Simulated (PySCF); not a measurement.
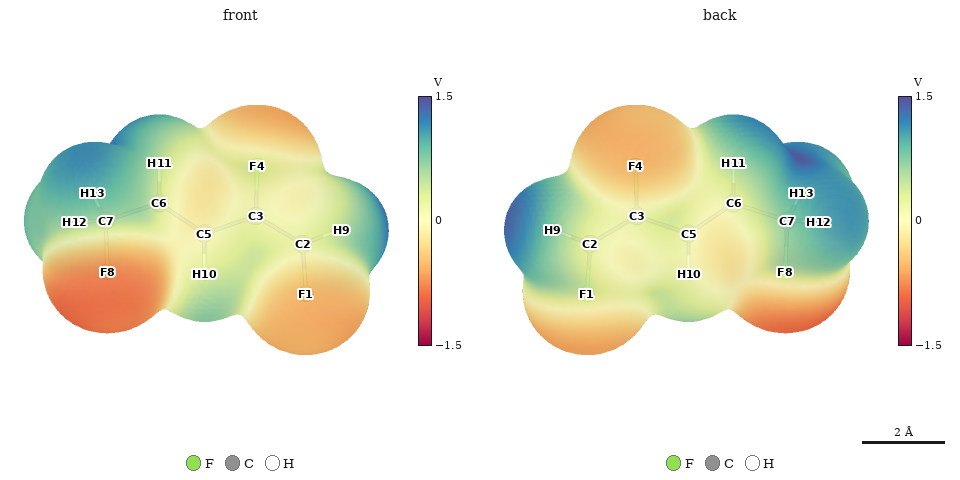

C₅H₅F₃ (SMILES F/C=C(F)\C=C\CF). The molecular electrostatic potential painted on the density surface at 0.002 e/bohr³, seen from the front and from behind; the colour scale runs from red (negative) to blue (positive).

Geometry: GFN2-xTB.

Theory: PySCF, CAM-B3LYP/def2-SVPD, SCF density, gas phase.

Input file:

```
{"job": {"kind": "uv", "xc": "CAM-B3LYP", "basis": "def2-SVPD", "nstates": 8, "ntriplets": 3}, "charge": 0, "multiplicity": 1}
F     -2.419190     1.607678     1.195585
C     -2.548101     0.386993     0.666012
C     -1.497579    -0.267049     0.166313
F     -1.737943    -1.495335    -0.344656
C     -0.132360     0.198632     0.114188
C      0.865791    -0.516235    -0.402852
C      2.280983    -0.056277    -0.467726
F      2.445425     1.195064     0.064633
H     -3.557354     0.007111     0.689255
H      0.037475     1.182004     0.527443
H      0.693935    -1.500471    -0.815134
H      2.628439    -0.009399    -1.508266
H      2.936091    -0.732229     0.097478
```

Launched as:

```sh
OMP_NUM_THREADS=1 python probes_run.py task.json out
```

Describe the electrostatic potential map.

The most negative region (about −0.9 V) lies over F8, the most positive (about +1.4 V) over C7 and H9.

What dipole moment does the calculation give?

Its dipole moment is 1.77 D.

Time and hardware: the TDDFT CAM-B3LYP/def2-SVPD run behind this (13 atoms in its input) took 87 s (wall time) on one thread of Arm Neoverse N1, with a peak memory of 0.92 GiB. The host was shared, so the time is rough.
